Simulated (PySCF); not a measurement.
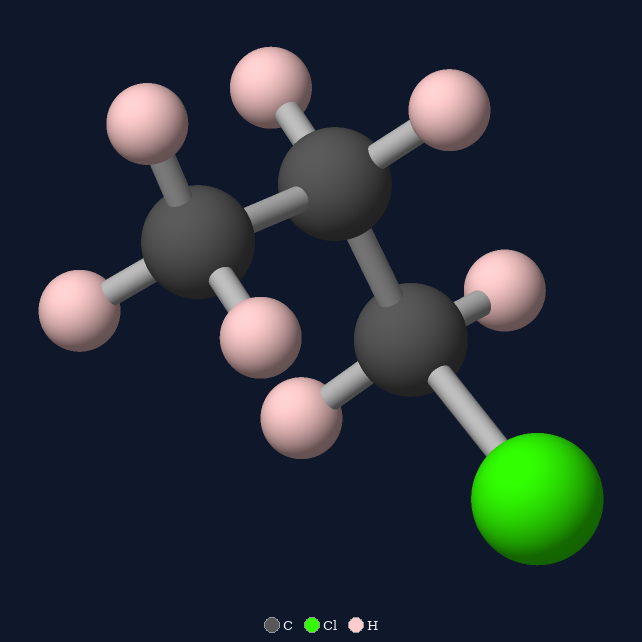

(Drawn from a calculation with PySCF.)

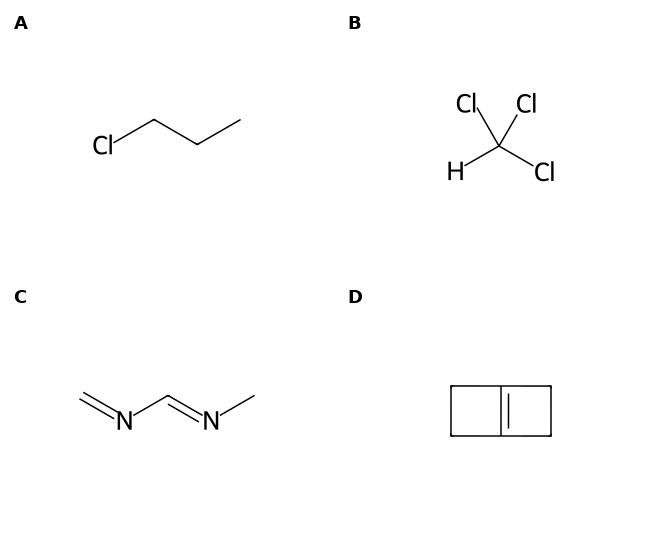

> Which structural formula matches the 3D model?

A, `CCCCl`.

Run times: 4 timed runs behind this (inputs of 5 to 14 atoms) took 11 s to 1.9 min of wall time each, on one thread of Arm Neoverse V1. The hosts were shared, so the times are rough.
